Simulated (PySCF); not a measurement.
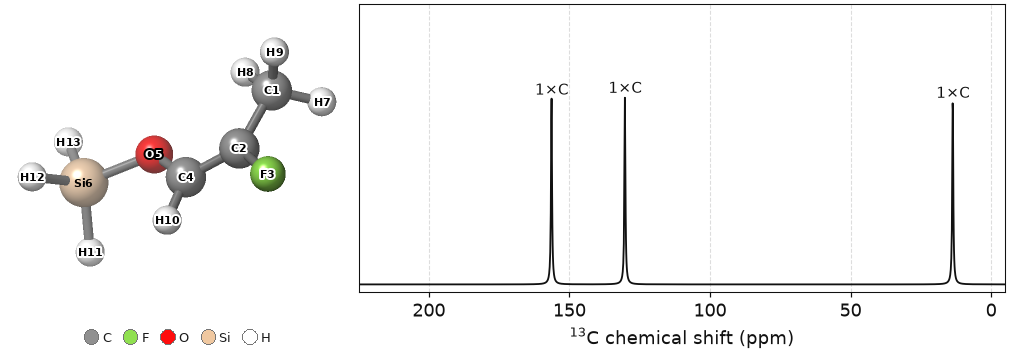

Spectrum and numbered structure of C₃H₇FOSi, SMILES C/C(F)=C\O[SiH3]. GIAO shifts, B97-2/pcSseg-1 with PySCF 2.14.0, at a PBE0-D3(BJ)/def2-SVP geometry (no frequency check), against TMS for ¹³C computed at the same level. Gas phase, fully decoupled, line heights follow the number of nuclei, widths are arbitrary (no quadrupolar broadening); values of one conformer, averaged over methyl-type rotors and exact or near symmetry; other conformers aren't averaged in.

### Which atoms give which ¹³C line?

| δ (ppm) | nuclei | atoms |
| --- | --- | --- |
| 156.4 | 1 | C2 |
| 130.3 | 1 | C4 |
| 13.7 | 1 | C1 |

Time and hardware: the B97-2/pcSseg-1 NMR shielding run behind this (13 atoms in its input) needed 9.8 s (wall time) on one thread of Arm Neoverse V2, with a peak memory of 0.77 GiB. The host was shared, so the time is rough.
